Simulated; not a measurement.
**1T-HfO2 monolayer in a perpendicular field**

Wanted: the out-of-plane response of the 1T-HfO2 monolayer. A positive field points along +c.

Method: plane-wave DFT, PBE-D3(BJ), built-in PAW.

## Step 1: The structure

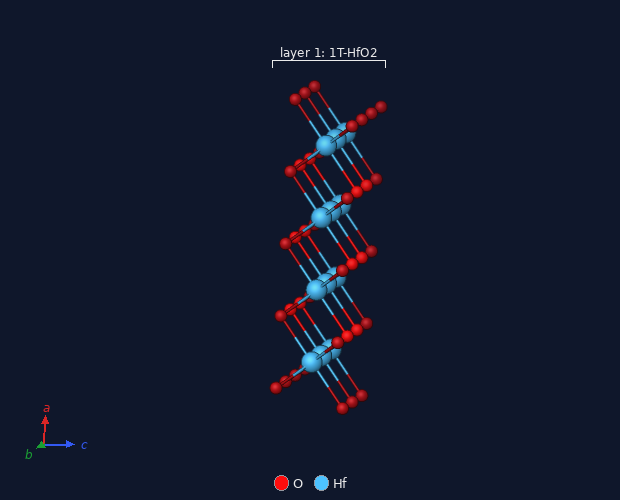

The starting structure, seen from the side, with the c axis across the page (oxygen red, hafnium blue). 3×2×1 cells are drawn. Some periodic images of atoms are drawn too.

The cell holds 3 atoms: 2 O and 1 Hf. Cell: a = 3.240 Å, b = 3.240 Å, c = 36.019 Å, α = 90.0°, β = 90.0°, γ = 120.0°. Vacuum lies along c.

## Step 2: Relaxation

The starting cell is a guess, so the in-plane lattice and the atoms are relaxed first, with the slab cut off from its images along the normal.

Contents of input.yaml:

```yaml
crystal:
  lattice:
    - [3.24, 0.0, 0.0]
    - [-1.62, 2.8059223083, 0.0]
    - [0.0, 0.0, 36.018590874]
  atoms:
    - { symbol: O, position: [0.6666666667, 0.3333333333, 0.4650376262] }
    - { symbol: Hf, position: [0.0, 0.0, 0.5] }
    - { symbol: O, position: [0.3333333333, 0.6666666667, 0.5349623738] }
  periodic: [true, true, false]
kpoints:
  mp_grid: { grid: [12, 12, 1] }
hamiltonian:
  xc: pbe
  dispersion: d3bj
scf:
  occupations: { method: fermi_dirac, width: 0.05 }
  convergence: { dr2_threshold: 1.0e-09 }
relax:
  f_tol: 0.004
  max_steps: 90
  cell: {}
output:
  write_potential: true
  write_density: true
  volumetric_format: npy
```

Launch:

```console
$ dft run input.yaml --threads 2 --pin off --max-ram 3072MiB --backend cpu --events-out ev --progress --plain --runs-dir out
```

Numbers of over 12 decimals in the logs are rounded to 6 here.

The log of the run:

```text
Warning: relax.cell: scf.convergence.dr2_threshold = 1e-9 eV is looser than the 1.91430159869e-10 eV advised for a relaxation that steers and ends on the stress (1e-10 eV for each atom of the cell: 3, times the square of relax.cell.stress_2d_tol = 0.05 N/m over 12.5 Å (the atoms' height at the walk's start and 5 Å past either face), 3.994e-2 GPa, over a crystal's default 0.05). What an SCF threshold leaves in a stress goes as its square root, and in the free energy as the threshold itself, and one threshold admits the most on a small cell: [figures from the program's tests cut] Set scf.convergence.dr2_threshold to 1.91430159869e-10 eV or tighter. [rest of the remark cut]
Engine: dft, aarch64-unknown-linux-gnu
Pseudopotentials: kind: paw
Pseudopotential: O, paw, valence charge 6, recommended cutoff 420 eV (normal), O.paw
Pseudopotential: Hf, paw, valence charge 26, recommended cutoff 420 eV (normal), Hf.paw
Functional definition: PBE
  parameter kappa = 0.804
  parameter beta = 0.066725
  exchange = pbe_x(kappa = kappa, mu = beta*pi^2/3)
  correlation = pbe_c(beta = beta)
Crystal: 3 atoms, lattice volume = 327.452 Å³
Basis set: ecut = 420 eV, 6517 PW (Γ), exchange–correlation on 48×48×486 points (8 copies of the dense FFT grid, shifted against one another)
Bands: 23, of which v1, the nominal top of the filled ones, is band 19 counted from 1 (18 counted from 0)
Symmetry: 12 space group operations
Space group: P-3m1 (ITA 164), of the structure as read, at distance tolerance 6.9e-5 Å
k-points: 19 of 144
Non-local potential: O, projectors of the file, l = 0: 2, l = 1: 2, l = 2: 1
Non-local potential: Hf, projectors of the file, l = 0: 3, l = 1: 2, l = 2: 2, l = 3: 3
PAW form: soft (Blöchl's): semilocal exchange-correlation on the pseudo side does not see the compensation charge
PAW one-centre angular grid: O, 110 points (default); XC on 64 Gauss nodes
PAW one-centre angular grid: Hf, 590 points (default); XC on 64 Gauss nodes
Initial density: superposition of atomic densities (neutral atoms: chi_scale 0, normalization atom), corrected by the library's trained network
Initial wavefunctions: pseudopotential atomic-orbital guess
Functional: x = pbe(κ = 0.804, μ = 0.219515), c = pbe(β = 0.066725)
SCF iter   1: F=—  HF=-16860.073002 eV  |F-HF|=—  |Δ(HF+E_count)|=         —  Δρ=1.77e-3  dr2=1.37e-2  ethr=1.77e-3  ⟨swp⟩=12.3  Hψ=3138  notcnv=0
preconditioner: auto → Resta (q_TF=auto, 1.905 Å⁻¹)  ε∞=1.5  [insulator: Δε(μ)=3.186 eV  Ē_g=17.059 eV  σ=0.050 eV  W_gap=1.00  n_scr=20 (ndim 8)  ℏωp=12.3 eV  f_vac=0.850  D(μ)=0.00/eV (n_scr^D=0)  ε∞_Penn≈1.5  vacuum switching on, ρ_ref=2.1e-2 e/Å³]
SCF iter   2: F=—  HF=-16860.073598 eV  |F-HF|=—  |Δ(HF+E_count)|=   5.96e-4  Δρ=1.75e-3  dr2=1.01e-2  ethr=3.62e-5  ⟨swp⟩=3.6  Hψ=1272  notcnv=0
SCF iter   3: F=—  HF=-16860.071734 eV  |F-HF|=—  |Δ(HF+E_count)|=   1.86e-3  Δρ=4.22e-4  dr2=4.99e-4  ethr=2.65e-5  ⟨swp⟩=2.9  Hψ=838  notcnv=0
SCF iter   4: F=—  HF=-16860.072306 eV  |F-HF|=—  |Δ(HF+E_count)|=   5.73e-4  Δρ=8.53e-5  dr2=1.73e-5  ethr=1.31e-6  ⟨swp⟩=3.6  Hψ=1079  notcnv=0
SCF iter   5: F=—  HF=-16860.072381 eV  |F-HF|=—  |Δ(HF+E_count)|=   7.44e-5  Δρ=1.43e-5  dr2=4.17e-7  ethr=4.54e-8  ⟨swp⟩=3.5  Hψ=904  notcnv=0
SCF iter   6: F=—  HF=-16860.072418 eV  |F-HF|=—  |Δ(HF+E_count)|=   3.74e-5  Δρ=3.58e-6  dr2=2.30e-8  ethr=1.10e-9  ⟨swp⟩=3.7  Hψ=1119  notcnv=0
SCF iter   7: F=—  HF=-16860.072418 eV  |F-HF|=—  |Δ(HF+E_count)|=   1.09e-7  Δρ=5.94e-7  dr2=7.86e-10  ethr=2.63e-12  ⟨swp⟩=11.9  Hψ=4834  notcnv=0
SCF iter   8: F=-16860.072418 eV  HF=-16860.072418 eV  |F-HF|=4.29e-10  |Δ(HF+E_count)|=   4.30e-9  Δρ=2.18e-7  dr2=1.18e-10  ethr=2.07e-12  ⟨swp⟩=11.1  Hψ=3409  notcnv=0
SCF 1 converged in 8 iterations: F = -16860.072418 eV  dr2 = 1.18e-10
  greatest PAW one-centre occupation: 0.999 electrons in one spin orbital (limit 2), on the Hf atom at site 1 (counted from 0), in its partial waves of l = 0
relax step   1: F+E_penalty+E_count = -16860.07241832 eV  Δ(F+E_penalty+E_count) = +0.000e0 eV  max|allowed force component| = 4.062e0 eV/Å  Δτ_max = 0.0000 Å  P = -7.568 N/m  Ω = 327.452 Å³  fix = [c, alpha, beta]  reactions: c -0.000 N/m  (8 SCF iters, accepted)
Crystal: 3 atoms, lattice volume = 326.380 Å³
Basis set: ecut = 420 eV, 6493 PW (Γ), exchange–correlation on 48×48×486 points (8 copies of the dense FFT grid, shifted against one another)
Initial density: handed on by an earlier stage of this run
Initial wavefunctions: those handed on with the density
iter 1 solved again at ethr=1.30e-3 eV; its pass at ethr=3.10e-3 eV (dr2=4.93e-1 eV) is discarded
SCF iter   1: F=—  HF=-16861.383445 eV  |F-HF|=—  |Δ(HF+E_count)|=         —  Δρ=1.17e-2  dr2=4.99e-1  ethr=1.30e-3  ⟨swp⟩=2.0  Hψ=3631  notcnv=0
preconditioner: auto → Resta (q_TF=auto, 1.906 Å⁻¹)  ε∞=1.5  [insulator: Δε(μ)=4.461 eV  Ē_g=17.694 eV  σ=0.050 eV  W_gap=1.00  n_scr=20 (ndim 8)  ℏωp=12.3 eV  f_vac=0.857  D(μ)=0.00/eV (n_scr^D=0)  ε∞_Penn≈1.5  vacuum switching on, ρ_ref=2.3e-2 e/Å³]
SCF iter   2: F=—  HF=-16861.196368 eV  |F-HF|=—  |Δ(HF+E_count)|=   1.87e-1  Δρ=3.33e-3  dr2=4.52e-2  ethr=1.30e-3  ⟨swp⟩=4.2  Hψ=1013  notcnv=0
SCF iter   3: F=—  HF=-16861.190583 eV  |F-HF|=—  |Δ(HF+E_count)|=   5.78e-3  Δρ=2.43e-3  dr2=1.72e-2  ethr=1.19e-4  ⟨swp⟩=3.9  Hψ=1084  notcnv=0
SCF iter   4: F=—  HF=-16861.186605 eV  |F-HF|=—  |Δ(HF+E_count)|=   3.98e-3  Δρ=7.77e-4  dr2=6.26e-4  ethr=4.54e-5  ⟨swp⟩=3.1  Hψ=936  notcnv=0
SCF iter   5: F=—  HF=-16861.186717 eV  |F-HF|=—  |Δ(HF+E_count)|=   1.12e-4  Δρ=2.09e-4  dr2=6.17e-5  ethr=1.65e-6  ⟨swp⟩=3.5  Hψ=1034  notcnv=0
SCF iter   6: F=—  HF=-16861.186750 eV  |F-HF|=—  |Δ(HF+E_count)|=   3.26e-5  Δρ=4.16e-5  dr2=3.20e-6  ethr=1.62e-7  ⟨swp⟩=3.4  Hψ=984  notcnv=0
SCF iter   7: F=—  HF=-16861.186793 eV  |F-HF|=—  |Δ(HF+E_count)|=   4.28e-5  Δρ=1.56e-5  dr2=4.38e-7  ethr=8.42e-9  ⟨swp⟩=3.4  Hψ=1097  notcnv=0
SCF iter   8: F=—  HF=-16861.186793 eV  |F-HF|=—  |Δ(HF+E_count)|=   3.19e-7  Δρ=2.43e-6  dr2=1.92e-8  ethr=1.15e-9  ⟨swp⟩=3.2  Hψ=1055  notcnv=0
SCF iter   9: F=—  HF=-16861.186793 eV  |F-HF|=—  |Δ(HF+E_count)|=  5.20e-10  Δρ=1.17e-6  dr2=2.65e-9  ethr=5.04e-11  ⟨swp⟩=3.6  Hψ=1042  notcnv=0
SCF iter  10: F=-16861.186793 eV  HF=-16861.186793 eV  |F-HF|=1.78e-10  |Δ(HF+E_count)|=  4.26e-10  Δρ=2.05e-7  dr2=9.03e-11  ethr=2.63e-12  ⟨swp⟩=12.2  Hψ=3690  notcnv=0
SCF 2 converged in 10 iterations: F = -16861.186793 eV  dr2 = 9.03e-11
  Residual-converged pass: ⟨swp⟩=1.1  Hψ=518  notcnv=0  max |occ|·‖R‖ = 7.0e-9 eV (tolerance 1.0e-8 eV)  dr2=9.03e-11  dr2_onsite=9.07e-12  max |Δocc| = 0.0e0
relax step   2: F+E_penalty+E_count = -16861.18679258 eV  Δ(F+E_penalty+E_count) = -1.114e0 eV  max|allowed force component| = 1.443e0 eV/Å  Δτ_max = 0.1949 Å  P = -3.003 N/m  Ω = 326.380 Å³  energy of the carried Pulay correction = +5.681e-4 eV  fix = [c, alpha, beta]  reactions: c -0.000 N/m  (10 SCF iters, accepted)
Crystal: 3 atoms, lattice volume = 324.219 Å³
Basis set: ecut = 420 eV, 6457 PW (Γ), exchange–correlation on 48×48×486 points (8 copies of the dense FFT grid, shifted against one another)
iter 1 solved again at ethr=4.72e-4 eV; its pass at ethr=3.10e-3 eV (dr2=1.80e-1 eV) is discarded
SCF iter   1: F=—  HF=-16861.379896 eV  |F-HF|=—  |Δ(HF+E_count)|=         —  Δρ=6.42e-3  dr2=1.86e-1  ethr=4.72e-4  ⟨swp⟩=2.3  Hψ=3051  notcnv=0
preconditioner: auto → Resta (q_TF=auto, 1.909 Å⁻¹)  ε∞=1.5  [insulator: Δε(μ)=5.043 eV  Ē_g=17.880 eV  σ=0.050 eV  W_gap=1.00  n_scr=20 (ndim 8)  ℏωp=12.4 eV  f_vac=0.861  D(μ)=0.00/eV (n_scr^D=0)  ε∞_Penn≈1.5  vacuum switching on, ρ_ref=2.3e-2 e/Å³]
SCF iter   2: F=—  HF=-16861.307105 eV  |F-HF|=—  |Δ(HF+E_count)|=   7.28e-2  Δρ=1.63e-3  dr2=1.18e-2  ethr=4.72e-4  ⟨swp⟩=4.8  Hψ=1036  notcnv=0  defer=1
SCF iter   3: F=—  HF=-16861.304530 eV  |F-HF|=—  |Δ(HF+E_count)|=   2.58e-3  Δρ=1.04e-3  dr2=3.04e-3  ethr=3.10e-5  ⟨swp⟩=3.5  Hψ=1094  notcnv=0
SCF iter   4: F=—  HF=-16861.303812 eV  |F-HF|=—  |Δ(HF+E_count)|=   7.18e-4  Δρ=3.41e-4  dr2=1.25e-4  ethr=8.00e-6  ⟨swp⟩=2.6  Hψ=790  notcnv=0
SCF iter   5: F=—  HF=-16861.303835 eV  |F-HF|=—  |Δ(HF+E_count)|=   2.26e-5  Δρ=1.08e-4  dr2=1.57e-5  ethr=3.29e-7  ⟨swp⟩=3.8  Hψ=1075  notcnv=0
SCF iter   6: F=—  HF=-16861.303818 eV  |F-HF|=—  |Δ(HF+E_count)|=   1.63e-5  Δρ=1.67e-5  dr2=5.45e-7  ethr=4.12e-8  ⟨swp⟩=3.3  Hψ=999  notcnv=0
SCF iter   7: F=—  HF=-16861.303853 eV  |F-HF|=—  |Δ(HF+E_count)|=   3.50e-5  Δρ=6.35e-6  dr2=1.15e-7  ethr=1.44e-9  ⟨swp⟩=3.7  Hψ=1189  notcnv=0
SCF iter   8: F=—  HF=-16861.303853 eV  |F-HF|=—  |Δ(HF+E_count)|=   7.10e-8  Δρ=2.17e-6  dr2=1.30e-8  ethr=3.02e-10  ⟨swp⟩=2.8  Hψ=922  notcnv=0
SCF iter   9: F=—  HF=-16861.303853 eV  |F-HF|=—  |Δ(HF+E_count)|=   3.50e-9  Δρ=5.96e-7  dr2=1.05e-9  ethr=3.42e-11  ⟨swp⟩=4.2  Hψ=1139  notcnv=0
SCF iter  10: F=-16861.303853 eV  HF=-16861.303853 eV  |F-HF|=1.06e-10  |Δ(HF+E_count)|=  3.97e-10  Δρ=8.34e-8  dr2=1.53e-11  ethr=2.63e-12  ⟨swp⟩=11.8  Hψ=3623  notcnv=0
SCF 3 converged in 10 iterations: F = -16861.303853 eV  dr2 = 1.53e-11
relax step   3: F+E_penalty+E_count = -16861.30385332 eV  Δ(F+E_penalty+E_count) = -1.171e-1 eV  max|allowed force component| = 4.070e-1 eV/Å  Δτ_max = 0.1053 Å  P = +2.333 N/m  Ω = 324.219 Å³  energy of the carried Pulay correction = +1.719e-3 eV  fix = [c, alpha, beta]  reactions: c +0.000 N/m  (10 SCF iters, accepted)
[...]
relax step   4: F+E_penalty+E_count = -16861.31487301 eV  Δ(F+E_penalty+E_count) = -1.102e-2 eV  max|allowed force component| = 3.350e-2 eV/Å  Δτ_max = 0.0159 Å  P = -0.135 N/m  Ω = 328.084 Å³  energy of the carried Pulay correction = -3.343e-4 eV  fix = [c, alpha, beta]  reactions: c -0.000 N/m  (8 SCF iters, accepted)
[...]
relax step   5: F+E_penalty+E_count = -16861.31502013 eV  Δ(F+E_penalty+E_count) = -1.471e-4 eV  max|allowed force component| = 1.268e-3 eV/Å  Δτ_max = 0.0015 Å  P = -0.004 N/m  Ω = 327.940 Å³  energy of the carried Pulay correction = -2.582e-4 eV  fix = [c, alpha, beta]  reactions: c -0.000 N/m  (6 SCF iters, accepted)
Initial wavefunctions: pseudopotential atomic-orbital guess (no wavefunctions were taken with the density)
iter 1 solved again at ethr=5.79e-8 eV; its pass at ethr=3.10e-3 eV (dr2=2.20e-5 eV) is discarded
SCF iter   1: F=—  HF=-16861.315109 eV  |F-HF|=—  |Δ(HF+E_count)|=         —  Δρ=9.66e-6  dr2=1.52e-8  ethr=5.79e-8  ⟨swp⟩=6.6  Hψ=5362  notcnv=0
preconditioner: auto → Resta (q_TF=auto, 1.905 Å⁻¹)  ε∞=1.5  [insulator: Δε(μ)=4.836 eV  Ē_g=17.688 eV  σ=0.050 eV  W_gap=1.00  n_scr=20 (ndim 8)  ℏωp=12.3 eV  f_vac=0.861  D(μ)=0.00/eV (n_scr^D=0)  ε∞_Penn≈1.5  vacuum switching on, ρ_ref=2.3e-2 e/Å³]
SCF iter   2: F=—  HF=-16861.315196 eV  |F-HF|=—  |Δ(HF+E_count)|=   8.68e-5  Δρ=4.95e-6  dr2=1.13e-8  ethr=4.01e-11  ⟨swp⟩=5.3  Hψ=1602  notcnv=0
SCF iter   3: F=—  HF=-16861.315221 eV  |F-HF|=—  |Δ(HF+E_count)|=   2.51e-5  Δρ=2.86e-6  dr2=1.76e-9  ethr=2.97e-11  ⟨swp⟩=3.3  Hψ=959  notcnv=0
SCF iter   4: F=-16861.315245 eV  HF=-16861.315238 eV  |F-HF|=6.85e-6  |Δ(HF+E_count)|=   1.67e-5  Δρ=1.13e-6  dr2=2.66e-10  ethr=2.63e-12  ⟨swp⟩=21.2  Hψ=4401  notcnv=0
SCF 6 converged in 4 iterations: F = -16861.315245 eV  dr2 = 2.66e-10
relax step   6: F+E_penalty+E_count = -16861.31524467 eV  Δ(F+E_penalty+E_count) = -2.245e-4 eV  max|allowed force component| = 1.221e-3 eV/Å  Δτ_max = 0.0000 Å  P = +0.011 N/m  Ω = 327.940 Å³  fix = [c, alpha, beta]  reactions: c +0.000 N/m  stress off target by 1.10e-2 N/m on what of the cell is left free  SCF on the basis re-selected at this cell (its energy is not comparable with the rows above)  (4 SCF iters)
basis re-selected at this cell: Δ(F+E_penalty+E_count) = -2.245e-4 eV, ΔP = +0.015 N/m vs the last step (what re-selecting the basis moved, of the pressure what is left beyond the Pulay correction that the steps carried, after the strain that the cell walked since its last selection, with what the two solves' SCF thresholds leave and, on support functions, any second-order correction that the steps lacked; it is no m [...]
WARN: The output density's exchange-correlation potential varies sharply where the density is thin. Do not read a vacuum level from v_tot or v_xc, or from such a field of the output density. On a cell that repeats whose density bears no net charge and no dipole along the vacuum's axis use v_es (v_loc + v_h of the components); under efield.dipole_correction with no amplitude use v_es + v_field, which holds any externa [...]
SCF converged after 4 iterations
Free energy (F): -16861.315245 eV
Harris-Foulkes:  -16861.315238 eV  (|F-HF|=6.85e-6)
Internal energy: -16861.315245 eV  (E = F + TS)
E sigma→0 (E₀):  -16861.315245 eV
Fermi energy:    -5.424931 eV
--- Per-component energies (eV) ---
  E_band       = -817.363621
  E_kinetic    = 770.138709
  E_local      = -123235.227659  (includes V_loc(G=0)·N_el)
  E_nonlocal   = -1147.055016
  E_hartree    = 60947.551502
  E_xc         = -447.072556
  E_vxc        = -453.720609  (∫ρ·V_xc dr)
  E_paw        = -7243.289673  (= ΣΔE_a)
  E_vpaw       = 1353.390879  (= ΣTr[D̂ρ^β])
  E_aug_tail   = 0.004923  (compensation charges beyond the density's cutoff)
  E_ewald      = 53493.955358
  E_disp       = -0.320833  (pairwise vdW)
  E_smearing   = -0.000000  (= −TS)
  E_closure    = 0.000000  (closes the sum)
  Σ components = -16861.315245   (vs F -16861.315245, Δ=0.00e0)
--- Forces (eV/Å), atoms counted from 1 ---
  atom   1  O      0.00000000     0.00000000     0.00122101
  atom   2  Hf     0.00000000    -0.00000000     0.00000000
  atom   3  O     -0.00000000    -0.00000000    -0.00122101
  max |Σ_I F_I| component: 4.63e-18 eV/Å
--- 2D stress c σ (N/m, compression-positive) ---
        0.011050       0.000000       0.000000
       -0.000000       0.011050       0.000000
        0.000000       0.000000       0.000000
  P = ½ c Tr σ = 0.0110 N/m
--- Band table (eV; the first three rows and the last of 19) ---
  k-point 0: bands = [... 15 lower, -11.0955, -8.4557, -8.0732, -8.0732, -2.7112, -2.7112, -2.3371, -0.5455]
  k-point 1: bands = [... 15 lower, -11.0134, -8.4275, -8.2970, -8.1755, -2.7219, -2.5456, -2.1230, -0.4768]
  k-point 2: bands = [... 15 lower, -10.8054, -9.0366, -8.4181, -8.1074, -2.7842, -2.1235, -1.6911, -0.3267]
  k-point 18: bands = [... 15 lower, -10.7144, -8.9602, -8.9602, -8.5223, -2.7746, -1.4492, -1.4492, 2.1783]
--- Relaxed structure (5 steps of the walk, 5 accepted, 1 SCFs on fresh bases) ---
  F+E_penalty+E_count = -16861.31524467 eV   max|allowed force component| = 1.221e-3 eV/Å   (the final SCF, on the basis selected at the relaxed cell)
  cell:  # Å, volume = 327.9400 Å³
    - [3.242414, 0, 0]
    - [-1.621207, 2.808013, 0]
    - [0, 0, 36.018590874]
  atoms:
    - { symbol: O, position: [0.666667, 0.333333, 0.472975] }
    - { symbol: Hf, position: [0, 0, 0.5] }
    - { symbol: O, position: [0.333333, 0.666667, 0.527025] }
```

Run time: 30 s. Hardware: 2 threads of Arm Neoverse V1, shared host; peak memory 0.6 GiB.

Relaxation path:

```csv
step,energy less that of the first step (eV),largest force component (eV/Å),volume (Å³)
1,0.0000,4.0618,327.45
2,-1.1144,1.4434,326.38
3,-1.2314,0.4070,324.22
4,-1.2425,0.0335,328.08
5,-1.2426,0.0013,327.94
6*,-1.2428,0.0012,327.94
```

Relaxation steps marked * repeat the geometry before them on a plane-wave basis chosen anew for their cell, so energy and pressure can jump there.

Forces are held to the 12 operations that the run works with; a distortion that breaks them can't arise in this run.

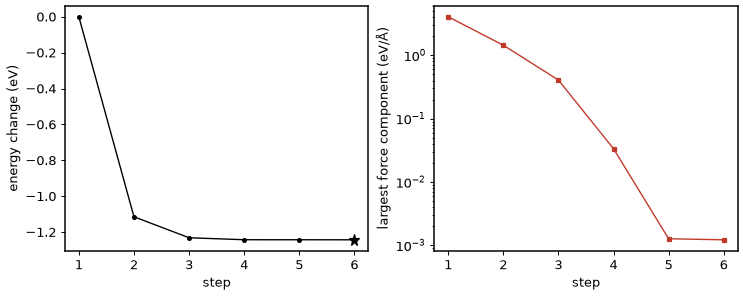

Energy and largest force along the relaxation. Stars mark steps on a basis chosen anew.

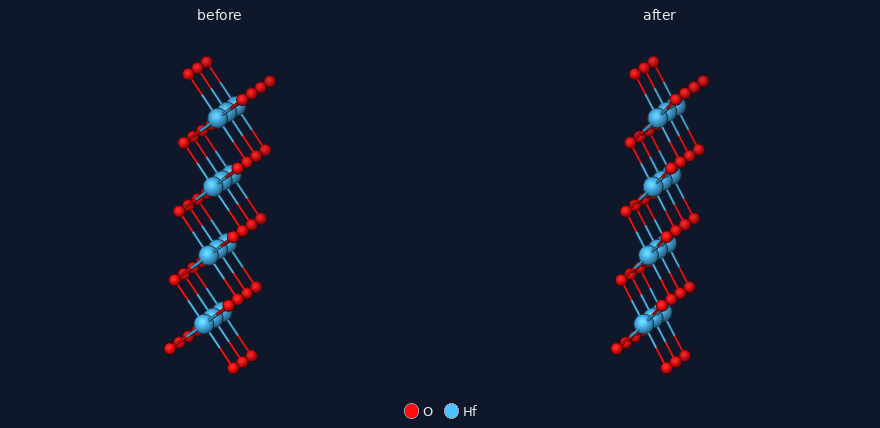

Before and after, at one scale.

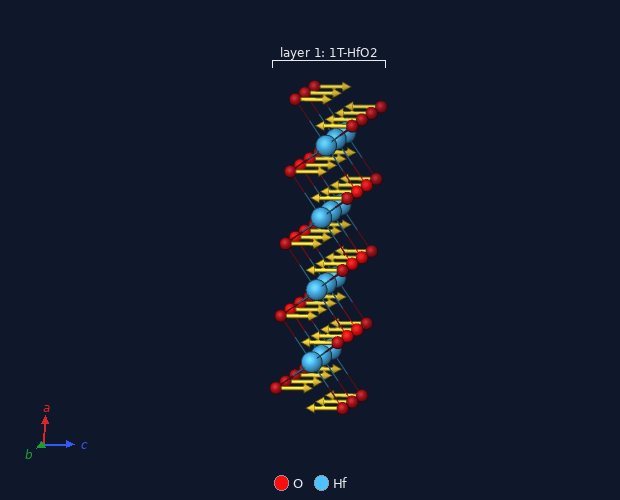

Displacements in the relaxation, exaggerated, measured against the changing cell; the longest in the cell stands for 0.29 Å. 3×2×1 cells are drawn. Some periodic images of atoms are drawn too.

```csv
cell as run,before,after,change
a (Å),3.240,3.242,+0.1 %
b (Å),3.240,3.242,+0.1 %
```

The atoms that moved most (Å, along periodic axes as changes of fractional coordinates times the final cell, across vacuum about the mean position):

```csv
atom,dx,dy,dz,length
O1,0.000,0.000,0.286,0.286
O3,0.000,0.000,-0.286,0.286
```

Final coordinates:

```cif
data_structure
_symmetry_space_group_name_H-M 'P 1'
_symmetry_Int_Tables_number 1
_cell_length_a 3.2424
_cell_length_b 3.2424
_cell_length_c 36.0186
_cell_angle_alpha 90.000
_cell_angle_beta 90.000
_cell_angle_gamma 120.000
_cell_volume 327.94
loop_
_atom_site_label
_atom_site_type_symbol
_atom_site_fract_x
_atom_site_fract_y
_atom_site_fract_z
_atom_site_occupancy
O1 O 0.66667 0.33333 0.47297 1
Hf2 Hf 0.00000 0.00000 0.50000 1
O3 O 0.33333 0.66667 0.52703 1
```

This step gave:

```
gap on the k-mesh : 4.836 eV
```

The lattice constant a goes from 3.240 to 3.242 Å.

(Part 1 of 2 ends here.)

[Logs are printed without paths, hosts, clocks, repeated set-up lines and the standing remarks that a program may print on its own settings, such as how far it seeks lower states.]

[Hosts, paths, dates, database ids (printed as entryN), source tags and the programs' standing remarks are cut or masked in the printed files.]

[Maps of the electrostatic potential energy from the program leave out the sawtooth potential of an applied field or a dipole correction, so their vacuum need not be flat; planar profiles and work functions include it.]
